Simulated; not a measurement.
```yaml
atoms:
  - { symbol: H, position_ang: [0.0847, -0.3254, -2.3574] }
  - { symbol: H, position_ang: [0.1041, -0.4606, -3.0911] }
  - { symbol: Cl, position_ang: [-0.9978, 1.4319, 0.4219] }
  - { symbol: C, position_ang: [-0.0411, 0.1734, 1.1934] }
  - { symbol: Cl, position_ang: [-0.7168, -1.4197, 0.8781] }
  - { symbol: Cl, position_ang: [1.6424, 0.2590, 0.6907] }
  - { symbol: H, position_ang: [-0.0755, 0.3415, 2.2644] }
```

Geometry: PBE0-D4/def2-TZVP.

Computed with RKS PBE0-D4/def2-TZVPPD.

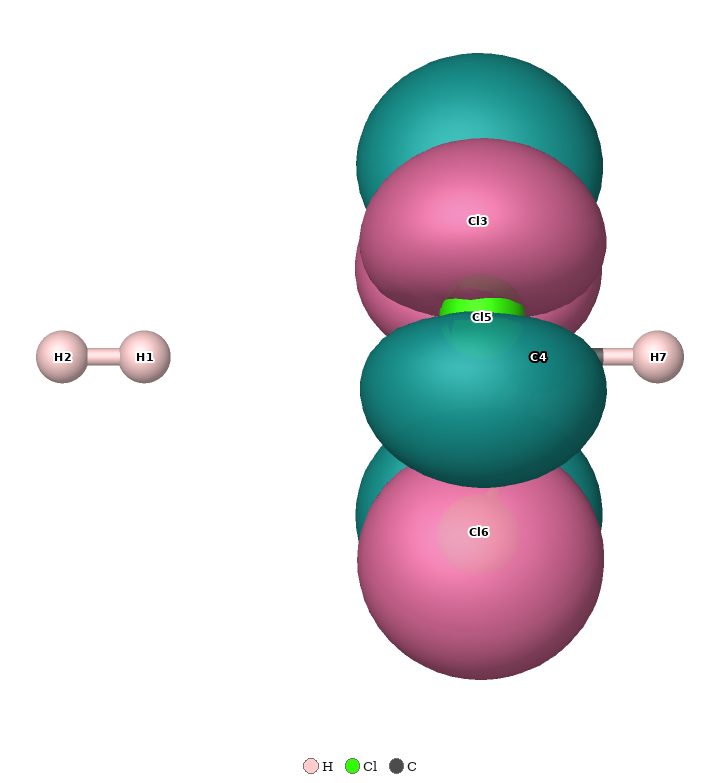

H$_{2}$···CHCl$_{3}$ (SMILES [H][H].ClC(Cl)Cl). The HOMO at ±0.08 Å⁻³ᐟ² (teal and pink are the two phases), seen from one side.

> Describe this orbital and give its energy.

It lies mainly on Cl5 (about 30 %), Cl6 (about 30 %) and Cl3 (about 30 %); largely a combination of lone pairs on Cl5, Cl6 and Cl3. Its energy is −8.93 eV.

Run time: the PBE0-D4/def2-TZVPPD run behind this (7 atoms in its input) took 3.3 s of wall time on 4 threads of Arm Neoverse V1. The host was shared, so the time is rough. The program was a development build.
